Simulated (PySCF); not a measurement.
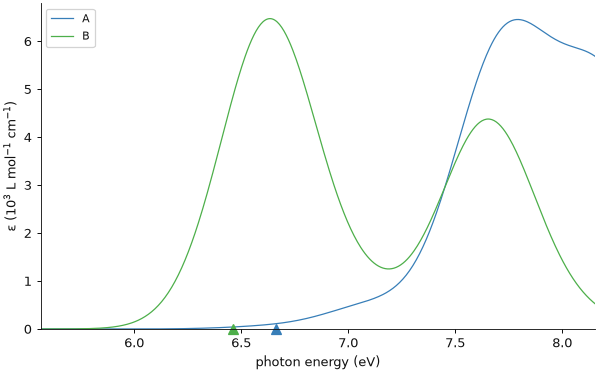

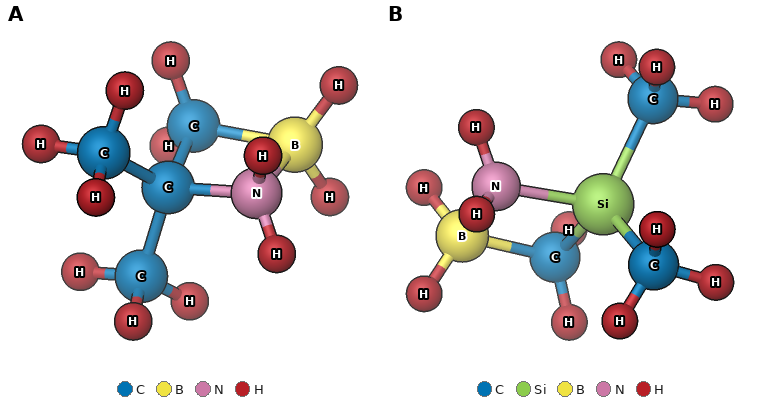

Related molecules: A is C₄H₁₂BN, SMILES CC1(C)C[BH2-][NH2+]1; B is C₃H₁₂BNSi, SMILES C[Si]1(C)C[BH2-][NH2+]1. Vertical TDDFT absorption, CAM-B3LYP/def2-SVPD, PySCF, at a GFN2-xTB geometry (no frequency check); Gaussians of 1/e half-width 0.30 eV, triangles mark S1, and the range ends where the computed states of one molecule run out.

> How does the lowest singlet move?

A: 6.66 eV (f = 0.001, mainly HOMO → LUMO (93 %)); B: 6.46 eV (f = 0.019, mainly HOMO → LUMO (52 %)). From A to B it shifts 0.20 eV to the red.

> And the brightest state of each within the range drawn?

A: S3 at 7.66 eV, f = 0.07; B: S2 at 6.65 eV, f = 0.10.

Limits of at least one run: core orbitals are frozen in the response; one conformer of a flexible molecule; the tight-binding geometry is rougher than a DFT one and adds to the error.

Of two timed runs behind this (TDDFT CAM-B3LYP/def2-SVPD; inputs of 18 atoms), the shorter took 79 s of wall time and the longer 86 s, on one thread of Arm Neoverse N1. The hosts were shared, so the times are rough.
